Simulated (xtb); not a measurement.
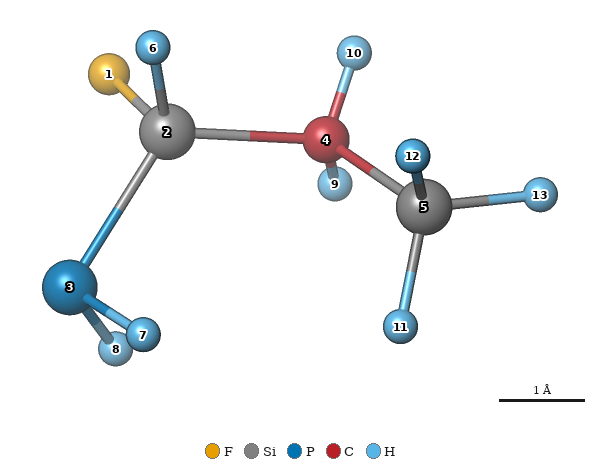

Fig. 1: The input geometry (ball-and-stick view, seen at a tilt; atoms are numbered from 1 in the order of the input).

Calculation of the molecule and its ions, with input and output: CH8FPSi2

- system: CH8FPSi2, SMILES F[SiH](P)C[SiH3]
- method: GFN1-xTB (xtb 6.7.1)

The geometry was optimised with GFN1-xTB.

## The input (input.xyz)
```
13

F     -1.44936400    -1.33991200     2.01211900
Si    -0.21852700    -0.59277900     1.31607700
P      1.29251500    -2.17015400     0.90747500
C     -0.97801100     0.43956700    -0.13583700
Si     0.18257200     1.44055900    -1.24228100
H      0.21280100     0.34284600     2.34447700
H      2.13777200    -1.40287800     0.10507800
H      0.62441400    -2.71560300    -0.19228700
H     -1.56165900    -0.25168500    -0.77192400
H     -1.73552700     1.11121900     0.30739300
H      1.04513200     0.55722300    -2.01194500
H      1.02639200     2.32955900    -0.45900700
H     -0.57850900     2.25203800    -2.17932900
```

Launch command:
```bash
xtb input.xyz --gfn1 --vipea --acc 1000 > run.log 2> xtb.err
```

## What the program printed
```
* xtb version 6.7.1
   ID    Z sym.   atoms
    1    9 F      1
    2   14 Si     2, 5
    3   15 P      3
    4    6 C      4
    5    1 H      6-13

           -------------------------------------------------
          |                Calculation Setup                |
           -------------------------------------------------

          program call               : xtb input.xyz --gfn1 --vipea --acc 1000
          coordinate file            : input.xyz
          omp threads                :                     1

########################################################################
[WARNING] Please study the warnings concerning your input carefully
-1- prog_main_parseArguments: The use of '--gfn1' is discouraged, please use '--gfn 1' next time
########################################################################

           -------------------------------------------------
          |                 G F N 1 - x T B                 |
           -------------------------------------------------

      * Hamiltonian:
        H0-scaling (s, p, d)           1.850000    2.250000    2.000000
        zeta-weighting                 0.000000
      * Dispersion:
        s8                             2.400000
        a1                             0.630000
        a2                             5.000000
        s9                             0.000000
      * Repulsion:
        kExp                           1.500000
        rExp                           1.000000
      * Coulomb:
        alpha                          2.000000
        third order                    atomic
        anisotropic                    false
      * Halogen bond correction:
        rad-scale                      1.300000
        damping                        0.440000

          ...................................................
          :                      SETUP                      :
          :.................................................:
          :  # basis functions                  54          :
          :  # atomic orbitals                  51          :
          :  # shells                           29          :
          :  # electrons                        32          :
          :  # halogen bonds                     0          :
          :  max. iterations                   250          :
          :  Hamiltonian                  GFN1-xTB          :
          :  restarted?                      false          :
          :  GBSA solvation                  false          :
          :  PC potential                    false          :
          :  electronic temp.          300.0000000     K    :
          :  accuracy                 1000.0000000          :
          :  -> integral cutoff          0.2000000E+02      :
          :  -> integral neglect         0.1000000E-04      :
          :  -> SCF convergence          0.1000000E-02 Eh   :
          :  -> wf. convergence          0.2000000E-01 e    :
          :  Broyden damping             0.4000000          :
          :  net charge                          0          :
          :  unpaired electrons                  0          :
          ...................................................

 iter      E             dE          RMSdq      gap      omega  full diag
   1    -18.0909442 -0.180909E+02  0.628E+00    4.81       0.0  T
   2    -18.1208798 -0.299356E-01  0.381E+00    5.41       1.0  T
   3    -18.0758029  0.450769E-01  0.163E+00    4.78       1.0  T
   4    -18.1311327 -0.553297E-01  0.311E-01    5.39       1.0  T
   5    -18.1325357 -0.140303E-02  0.743E-02    5.37       1.0  T
   6    -18.1325999 -0.641493E-04  0.267E-02    5.37       1.0  T
   7    -18.1326045 -0.463397E-05  0.696E-03    5.37       4.0  T

   *** convergence criteria satisfied after 7 iterations ***

         #    Occupation            Energy/Eh            Energy/eV
      -------------------------------------------------------------
         1        2.0000           -0.8348890             -22.7185
       ...           ...                  ...                  ...
        10        2.0000           -0.5006941             -13.6246
        11        2.0000           -0.4747900             -12.9197
        12        2.0000           -0.4655739             -12.6689
        13        2.0000           -0.4633402             -12.6081
        14        2.0000           -0.4519224             -12.2974
        15        2.0000           -0.4341643             -11.8142
        16        2.0000           -0.4036682             -10.9844 (HOMO)
        17                         -0.2064522              -5.6179 (LUMO)
        18                         -0.1969808              -5.3601
        19                         -0.1858774              -5.0580
        20                         -0.1759377              -4.7875
        21                         -0.1716209              -4.6700
       ...                                ...                  ...
        51                          1.5434077              41.9983
      -------------------------------------------------------------
                  HL-Gap            0.1972160 Eh            5.3665 eV
             Fermi-level           -0.3050602 Eh           -8.3011 eV

 SCC (total)                   0 d,  0 h,  0 min,  0.026 sec
 SCC setup                      ...        0 min,  0.000 sec (  0.628%)
 Dispersion                     ...        0 min,  0.000 sec (  0.400%)
 classical contributions        ...        0 min,  0.000 sec (  0.121%)
 integral evaluation            ...        0 min,  0.007 sec ( 26.965%)
 iterations                     ...        0 min,  0.005 sec ( 19.861%)
 molecular gradient             ...        0 min,  0.013 sec ( 50.107%)
 printout                       ...        0 min,  0.000 sec (  1.834%)

         :::::::::::::::::::::::::::::::::::::::::::::::::::::
         ::                     SUMMARY                     ::
         :::::::::::::::::::::::::::::::::::::::::::::::::::::
         :: total energy             -18.009757312364 Eh    ::
         :: gradient norm              0.000120150845 Eh/a0 ::
         :: HOMO-LUMO gap              5.366519728135 eV    ::
         ::.................................................::
         :: SCC energy               -18.132604512521 Eh    ::
         :: -> electrostatic           0.017339348039 Eh    ::
         :: repulsion energy           0.128395806172 Eh    ::
         :: dispersion energy         -0.005548606015 Eh    ::
         :: halogen bond corr.         0.000000000000 Eh    ::
         :: add. restraining           0.000000000000 Eh    ::
         :: total charge              -0.000000000000 e     ::
         :::::::::::::::::::::::::::::::::::::::::::::::::::::

           -------------------------------------------------
          |        vertical delta SCC IP calculation        |
           -------------------------------------------------

 iter      E             dE          RMSdq      gap      omega  full diag
   1    -17.5527318 -0.175527E+02  0.172E+00    5.37       0.0  T
   2    -17.4624793  0.902525E-01  0.262E+00    3.90       1.0  T
   3    -17.6145962 -0.152117E+00  0.859E-01    5.34       1.0  T
   4    -17.6174341 -0.283787E-02  0.655E-01    5.20       1.0  T
   5    -17.6048309  0.126031E-01  0.856E-01    5.32       1.0  T
   6    -17.6181522 -0.133212E-01  0.458E-01    5.28       1.0  T
   7    -17.6245468 -0.639462E-02  0.623E-02    5.23       1.0  T
   8    -17.6244847  0.621246E-04  0.584E-02    5.23       1.0  T
   9    -17.6245859 -0.101276E-03  0.271E-02    5.24       1.0  T
     SCC iter.                  ...        0 min,  0.007 sec
     gradient                   ...        0 min,  0.013 sec
------------------------------------------------------------------------
empirical IP shift (eV):    4.8455
delta SCC IP (eV):    8.9784
------------------------------------------------------------------------
           -------------------------------------------------
          |        vertical delta SCC EA calculation        |
           -------------------------------------------------

 iter      E             dE          RMSdq      gap      omega  full diag
   1    -18.0397251 -0.180397E+02  0.231E+00    0.46       0.0  T
   2    -17.9252732  0.114452E+00  0.325E+00    0.40       1.0  T
   3    -18.1908373 -0.265564E+00  0.171E+00    0.24       1.0  T
   4    -18.2380164 -0.471790E-01  0.115E+00    0.28       1.0  T
   5    -18.2206112  0.174052E-01  0.121E+00    0.24       1.0  T
   6    -18.2171513  0.345989E-02  0.885E-01    0.27       1.0  T
   7    -18.2454523 -0.283010E-01  0.188E-01    0.23       1.0  T
   8    -18.2457450 -0.292667E-03  0.110E-01    0.22       1.0  T
   9    -18.2459706 -0.225630E-03  0.361E-02    0.22       1.0  T
     SCC iter.                  ...        0 min,  0.007 sec
     gradient                   ...        0 min,  0.013 sec
------------------------------------------------------------------------
empirical EA shift (eV):    4.8455
delta SCC EA (eV):   -1.7607
------------------------------------------------------------------------
           -------------------------------------------------
          |                Property Printout                |
           -------------------------------------------------

    * Orbital Energies and Occupations

         #    Occupation            Energy/Eh            Energy/eV
      -------------------------------------------------------------
         1        2.0000           -0.6575027             -17.8916
       ...           ...                  ...                  ...
         5        2.0000           -0.3963110             -10.7842
         6        2.0000           -0.3719693             -10.1218
         7        2.0000           -0.3696518             -10.0587
         8        2.0000           -0.3472485              -9.4491
         9        2.0000           -0.3353443              -9.1252
        10        2.0000           -0.3227799              -8.7833
        11        2.0000           -0.3102612              -8.4426
        12        2.0000           -0.3006719              -8.1817
        13        2.0000           -0.2870617              -7.8113
        14        2.0000           -0.2784193              -7.5762
        15        2.0000           -0.2607644              -7.0958
        16        2.0000           -0.2215874              -6.0297
        17        0.9862           -0.0254015              -0.6912 (HOMO)
        18        0.0138           -0.0172898              -0.4705 (LUMO)
        19                         -0.0012112              -0.0330
        20                          0.0055636               0.1514
        21                          0.0084722               0.2305
        22                          0.0411097               1.1187
        23                          0.0505459               1.3754
        24                          0.0640715               1.7435
        25                          0.0860631               2.3419
        26                          0.0953552               2.5947
        27                          0.1004348               2.7330
        28                          0.1038702               2.8265
       ...                                ...                  ...
        51                          1.7188932              46.7735
      -------------------------------------------------------------
                  HL-Gap            0.0081117 Eh            0.2207 eV
             Fermi-level           -0.0724201 Eh           -1.9707 eV

  Mulliken/CM5 charges         n(s)   n(p)   n(d)
     1F    -0.29495 -0.27502   1.772  5.522  0.000
     2Si    0.15411 -0.00885   1.141  1.850  0.855
     3P    -0.12482 -0.29174   1.722  3.244  0.158
     4C    -0.16356 -0.19288   1.034  3.130  0.000
     5Si   -0.14518 -0.45095   1.228  2.277  0.641
     6H    -0.10214 -0.01248   1.102  0.000  0.000
     7H    -0.03229  0.05566   1.032  0.000  0.000
     8H    -0.03395  0.05373   1.034  0.000  0.000
     9H     0.00971  0.06947   0.990  0.000  0.000
    10H     0.00373  0.06338   0.996  0.000  0.000
    11H    -0.08575  0.00113   1.086  0.000  0.000
    12H    -0.08603  0.00086   1.086  0.000  0.000
    13H    -0.09889 -0.01233   1.099  0.000  0.000

Wiberg/Mayer (AO) data.
largest (>0.10) Wiberg bond orders for each atom

 ---------------------------------------------------------------------------
     #   Z sym  total        # sym  WBO       # sym  WBO       # sym  WBO
 ---------------------------------------------------------------------------
     1   9 F    1.224 --     2 Si   1.163
     2  14 Si   4.823 --     3 P    1.278     1 F    1.163     4 C    0.966
                             6 H    0.929     5 Si   0.264
     3  15 P    3.372 --     2 Si   1.278     7 H    0.927     8 H    0.922
                             5 Si   0.118
     4   6 C    3.952 --     5 Si   1.076     2 Si   0.966    10 H    0.892
                             9 H    0.890
     5  14 Si   4.530 --     4 C    1.076    12 H    0.950    13 H    0.949
                            11 H    0.946     2 Si   0.264     3 P    0.118
     6   1 H    0.991 --     2 Si   0.929
     7   1 H    1.006 --     3 P    0.927
     8   1 H    1.005 --     3 P    0.922
     9   1 H    1.067 --     4 C    0.890
    10   1 H    1.077 --     4 C    0.892
    11   1 H    0.990 --     5 Si   0.946
    12   1 H    0.989 --     5 Si   0.950
    13   1 H    0.987 --     5 Si   0.949
 ---------------------------------------------------------------------------

Topologies differ in total number of bonds
Writing topology from bond orders to xtbtopo.mol

 dipole moment from electron density (au)
     X       Y       Z
  -0.3292  -0.0477  -0.4723  total (Debye):    1.468

           -------------------------------------------------
          | TOTAL ENERGY              -18.123123384648 Eh   |
          | GRADIENT NORM               0.064386462402 Eh/α |
          | HOMO-LUMO GAP               0.220731945141 eV   |
           -------------------------------------------------

------------------------------------------------------------------------
------------------------------------------------------------------------
 total:
 *  cpu-time:     0 d,  0 h,  0 min,  0.094 sec
 * ratio c/w:     0.993 speedup
 SCF:
 *  cpu-time:     0 d,  0 h,  0 min,  0.079 sec
 * ratio c/w:     0.993 speedup
```

## Standard error
```
normal termination of xtb
```

## Results in brief

| quantity | value |
| --- | --- |
| outcome | converged |
| electrons treated | 32 |
| total energy | −18.009757 hartree |
| dispersion energy | −0.005549 hartree |
| basis functions | 54 |
| hardware | 1 thread of Intel Xeon @ 2.70GHz, 189 GiB of memory available, shared host |
| peak memory | 0.073 GiB |

Settings chosen away from the usual ones: method = gfn1-xtb; task = vipea; x = {"accuracy": 1000}; geo = {"prev": "A"}. These settings are looser than, or depart from, a standard set-up, so the numbers are not reference values for this system.
